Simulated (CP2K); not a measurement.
**PBE0/TZV2P-MOLOPT-PBE0-GTH (core potential) run of Si2H4ClF (SMILES F[SiH]([SiH3])Cl)**

Aim: the energy change on altering one bond length of Si2H4ClF at PBE0/TZV2P-MOLOPT-PBE0-GTH (core potential), from 2 runs. 

The results are computed with CP2K 2026.2.

### 1 The structure to begin with

Si2H4ClF has 8 atoms, charge 0, and is taken as a singlet. As SMILES, `F[SiH]([SiH3])Cl`. Geometry: relaxed at PBE0-D4/def2-TZVP.

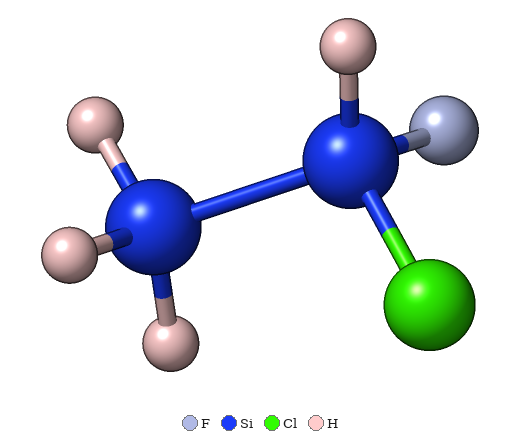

The structure, seen from a chosen angle (fluorine light blue, silicon blue, chlorine green, hydrogen pink).

### 2 The energy at PBE0/TZV2P-MOLOPT-PBE0-GTH (core potential)

Input file qs.inp:

```
&global
   project qs
   run_type ENERGY
   print_level MEDIUM
&end global
&force_eval
   method Quickstep
   &dft
      basis_set_file_name BASIS_MOLOPT_UZH
      basis_set_file_name BASIS_ADMM_UZH
      potential_file_name POTENTIAL_UZH
      charge 0
      multiplicity 1
      &qs
         method GPW
         eps_default 1.0E-10
      &end qs
      &mgrid
         cutoff 400
         rel_cutoff 50
         ngrids 4
      &end mgrid
      &poisson
         periodic NONE
         poisson_solver MULTIPOLE
      &end poisson
      &scf
         scf_guess ATOMIC
         eps_scf 1.0E-06
         max_scf 100
         added_mos 3
         &diagonalization
            algorithm STANDARD
         &end diagonalization
         &mixing
            method DIRECT_P_MIXING
            alpha 0.4
         &end mixing
      &end scf
      &xc
         &xc_functional
            &pbe
               scale_x 0.75
               scale_c 1.0
            &end pbe
         &end xc_functional
         &hf
            fraction 0.25
            &screening
               eps_schwarz 1.0E-09
               screen_on_initial_p F
            &end screening
            &interaction_potential
               potential_type COULOMB
            &end interaction_potential
            &memory
               max_memory 1050
            &end memory
         &end hf
      &end xc
      &auxiliary_density_matrix_method
         admm_type ADMMS
         exch_correction_func PBEX
      &end auxiliary_density_matrix_method
      &print
         &moments
            periodic F
            reference COM
            max_moment 1
         &end moments
         &mo ON
            energies T
            occupation_numbers T
            ndigits 6
            &each
               qs_scf 0
            &end each
            add_last NUMERIC
         &end mo
         &hirshfeld OFF
         &end hirshfeld
      &end print
   &end dft
   &subsys
      &cell
         abc [angstrom] 9.9 10.5 10.9
         periodic NONE
      &end cell
      &coord
         F      3.686300     6.995300     5.743000
         Si     4.632400     6.011300     4.914100
         Si     5.554300     4.405500     6.343100
         Cl     3.481200     5.068400     3.505900
         H      5.611900     6.853900     4.189500
         H      6.371000     5.067400     7.394100
         H      6.418800     3.504700     5.537400
         H      4.458700     3.624400     6.971400
      &end coord
      &kind F
         basis_set ORB TZV2P-MOLOPT-PBE0-GTH-q7
         basis_set AUX_FIT admm-tzp-q7
         potential GTH-PBE0-q7
      &end kind
      &kind Si
         basis_set ORB TZV2P-MOLOPT-PBE0-GTH-q4
         basis_set AUX_FIT admm-tzp-q4
         potential GTH-PBE0-q4
      &end kind
      &kind Cl
         basis_set ORB TZV2P-MOLOPT-PBE0-GTH-q7
         basis_set AUX_FIT admm-tzp-q7
         potential GTH-PBE0-q7
      &end kind
      &kind H
         basis_set ORB TZV2P-MOLOPT-PBE0-GTH-q1
         basis_set AUX_FIT admm-tzp-q1
         potential GTH-PBE0-q1
      &end kind
   &end subsys
&end force_eval
```

The run is started by

```bash
$ OMP_NUM_THREADS=1 cp2k.psmp -i qs.inp > qs.out 2>&1
```

What it wrote:

```text
CP2K| version string:                                       CP2K version 2026.2
[...]
 GLOBAL| Method name                                                        CP2K
[...]
 GLOBAL| Run type                                                         ENERGY
[...]
 DFT| Spin restricted Kohn-Sham (RKS) calculation                            RKS
 DFT| Multiplicity                                                             1
[...]
 DFT| Charge                                                                   0
[...]
 FUNCTIONAL| PBE:
 QS| Method:                                                                 GPW
[...]
 QS| Density cutoff [a.u.]:                                                200.0
[...]
 QS| Relative density cutoff [a.u.]:                                        25.0
[...]
                             - Atoms:                                          8
[...]
                             - Spherical basis functions:                    172
[...]
 Number of electrons:                                                         26
[...]
     1 P_Mix/Diag. 0.40E+00   13.7     1.97059272       -47.9412461829 -4.79E+01
[...]
    14 DIIS/Diag.  0.66E-06    9.2     0.00000048       -49.5224348680 -1.92E-11
  *** SCF run converged in    14 steps ***
[...]
  Overlap energy of the core charge distribution:               0.00000006494618
  Self energy of the core charge distribution:               -124.93288950627057
  Core Hamiltonian energy:                                     32.25922757123917
  Hartree energy:                                              54.56291175613896
  Exchange-correlation energy:                                 -8.78544757413053
  Hartree-Fock Exchange energy:                                -2.62623717991984
  Total energy:                                               -49.52243486799664
[...]
                     Mulliken Population Analysis
 #  Atom  Element  Kind  Atomic population                           Net charge
       1     F        1          7.365428                             -0.365428
       2     Si       2          3.364435                              0.635565
       3     Si       2          3.761960                              0.238040
       4     Cl       3          7.289975                             -0.289975
       5     H        4          1.052416                             -0.052416
       6     H        4          1.056470                             -0.056470
       7     H        4          1.055890                             -0.055890
       8     H        4          1.053426                             -0.053426
 # Total charge                             26.000000                  0.000000
[...]
  Dipole moment [Debye]
    X=  0.1548531E+01 Y= -0.5725209E+00 Z=  0.4674599E+00  Total=      1.7158812
 ENERGY| Total FORCE_EVAL ( QS ) energy [hartree]            -49.522434867996637
[...]
```

It took 2.3 min on 1 thread of Intel Xeon at 2.50GHz (Skylake/Cascade Lake), shared host; peak memory 1.1 GiB.

### 3 The distorted shape, same level

Input file calc.inp:

```
&GLOBAL
    PROJECT_NAME calc
    RUN_TYPE ENERGY
    PRINT_LEVEL MEDIUM
&END GLOBAL
&FORCE_EVAL
    METHOD Quickstep
    &DFT
        BASIS_SET_FILE_NAME BASIS_MOLOPT_UZH
        BASIS_SET_FILE_NAME BASIS_ADMM_UZH
        POTENTIAL_FILE_NAME POTENTIAL_UZH
        &QS
            METHOD GPW
            EPS_DEFAULT 1.0E-10
        &END QS
        # real-space grids
        &MGRID
            CUTOFF 400
            REL_CUTOFF 50
            NGRIDS 4
        &END MGRID
        &POISSON
            PERIODIC NONE
            POISSON_SOLVER MULTIPOLE
        &END POISSON
        &SCF
            SCF_GUESS ATOMIC
            EPS_SCF 1.0E-06
            MAX_SCF 30
            &OT
                MINIMIZER CG
                PRECONDITIONER FULL_ALL
            &END OT
            &OUTER_SCF
                EPS_SCF 1.0E-06
                MAX_SCF 5
            &END OUTER_SCF
        &END SCF
        # functional
        &XC
            &XC_FUNCTIONAL
                &PBE
                    SCALE_X 0.75
                    SCALE_C 1.0
                &END PBE
            &END XC_FUNCTIONAL
            # exact exchange
            &HF
                FRACTION 0.25
                &SCREENING
                    EPS_SCHWARZ 1.0E-09
                &END SCREENING
                &MEMORY
                    MAX_MEMORY 1050
                &END MEMORY
            &END HF
        &END XC
        &AUXILIARY_DENSITY_MATRIX_METHOD
            ADMM_TYPE ADMMS
            EXCH_CORRECTION_FUNC PBEX
        &END AUXILIARY_DENSITY_MATRIX_METHOD
        # extra output
        &PRINT
            &MOMENTS
                PERIODIC F
                REFERENCE COM
                MAX_MOMENT 1
            &END MOMENTS
            &MO_CUBES
                NLUMO 1
                NHOMO -1
                WRITE_CUBE F
            &END MO_CUBES
            &HIRSHFELD OFF
            &END HIRSHFELD
        &END PRINT
    &END DFT
    &SUBSYS
        # box in angstrom
        &CELL
            ABC 9.9 10.5 10.9
            PERIODIC NONE
        &END CELL
        &COORD
            SCALED T
            F    0.37235354   0.66621905   0.52688073
            Si   0.46791919   0.57250476   0.45083486
            Si   0.56104040   0.41957143   0.58193578
            Cl   0.35163636   0.48270476   0.32164220
            H    0.58170162   0.66479124   0.37438486
            H    0.64353535   0.48260952   0.67835780
            H    0.64836364   0.33378095   0.50801835
            H    0.45037374   0.34518095   0.63957798
        &END COORD
        &KIND F
            BASIS_SET ORB TZV2P-MOLOPT-PBE0-GTH-q7
            BASIS_SET AUX_FIT admm-tzp-q7
            POTENTIAL GTH-PBE0-q7
        &END KIND
        &KIND Si
            BASIS_SET ORB TZV2P-MOLOPT-PBE0-GTH-q4
            BASIS_SET AUX_FIT admm-tzp-q4
            POTENTIAL GTH-PBE0-q4
        &END KIND
        &KIND Cl
            BASIS_SET ORB TZV2P-MOLOPT-PBE0-GTH-q7
            BASIS_SET AUX_FIT admm-tzp-q7
            POTENTIAL GTH-PBE0-q7
        &END KIND
        &KIND H
            BASIS_SET ORB TZV2P-MOLOPT-PBE0-GTH-q1
            BASIS_SET AUX_FIT admm-tzp-q1
            POTENTIAL GTH-PBE0-q1
        &END KIND
    &END SUBSYS
&END FORCE_EVAL
```

The run is started by

```bash
$ OMP_NUM_THREADS=1 cp2k.psmp -i calc.inp -o calc.out
```

What it wrote, cut to the lines that bear on the results:

```text
CP2K| version string:                                       CP2K version 2026.2
[...]
 GLOBAL| Method name                                                        CP2K
[...]
 GLOBAL| Run type                                                         ENERGY
[...]
 DFT| Spin restricted Kohn-Sham (RKS) calculation                            RKS
 DFT| Multiplicity                                                             1
[...]
 DFT| Charge                                                                   0
[...]
 FUNCTIONAL| PBE:
 QS| Method:                                                                 GPW
[...]
 QS| Density cutoff [a.u.]:                                                200.0
[...]
 QS| Relative density cutoff [a.u.]:                                        25.0
[...]
                             - Atoms:                                          8
[...]
                             - Spherical basis functions:                    172
[...]
 Number of electrons:                                                         26
[...]
     1 OT CG       0.15E+00   13.3     0.07443772       -47.9208529268 -4.79E+01
[...]
    19 OT CG       0.12E+00    9.1     0.00000051       -49.5098699457 -1.63E-10
  *** SCF run converged in    19 steps ***
[...]
  Overlap energy of the core charge distribution:               0.00000005020978
  Self energy of the core charge distribution:               -124.93288950627057
  Core Hamiltonian energy:                                     32.14001124110492
  Hartree energy:                                              54.64810793542364
  Exchange-correlation energy:                                 -8.75169721222539
  Hartree-Fock Exchange energy:                                -2.61340245395189
  Total energy:                                               -49.50986994570951
[...]
                     Mulliken Population Analysis
 #  Atom  Element  Kind  Atomic population                           Net charge
       1     F        1          7.359291                             -0.359291
       2     Si       2          3.390102                              0.609898
       3     Si       2          3.760305                              0.239695
[...]
  Dipole moment [Debye]
    X=  0.1356318E+01 Y= -0.8211540E+00 Z=  0.6351580E+00  Total=      1.7080162
[...]
 HOMO - LUMO gap [eV] :    7.685449
 ENERGY| Total FORCE_EVAL ( QS ) energy [hartree]            -49.509869945709511
[...]
```

Wall time 4.7 min (1 thread of Intel Xeon at 2.50GHz (Skylake/Cascade Lake), shared host); peak memory 1.1 GiB.

### 4 Outcome

At PBE0/TZV2P-MOLOPT-PBE0-GTH (core potential):

| quantity | value |
| --- | --- |
| first shape: total energy | -49.52243 Eh |
| first shape: dipole moment | 1.72 D |
| first shape: HOMO energy | -8.40 eV |
| first shape: LUMO energy | -0.59 eV |
| first shape: HOMO–LUMO gap | 7.81 eV |
| distorted shape: total energy | -49.50987 Eh |
| distorted shape: dipole moment | 1.71 D |
| distorted shape: HOMO energy | -8.33 eV |
| distorted shape: LUMO energy | -0.65 eV |
| distorted shape: HOMO–LUMO gap | 7.69 eV |
| energy change with the Si2–H5 bond stretched from 1.481 to 1.704 Å | 0.342 eV |

**Reading.** With the Si2–H5 bond stretched from 1.481 to 1.704 Å the energy rises by 0.34 eV (33.0 kJ/mol).
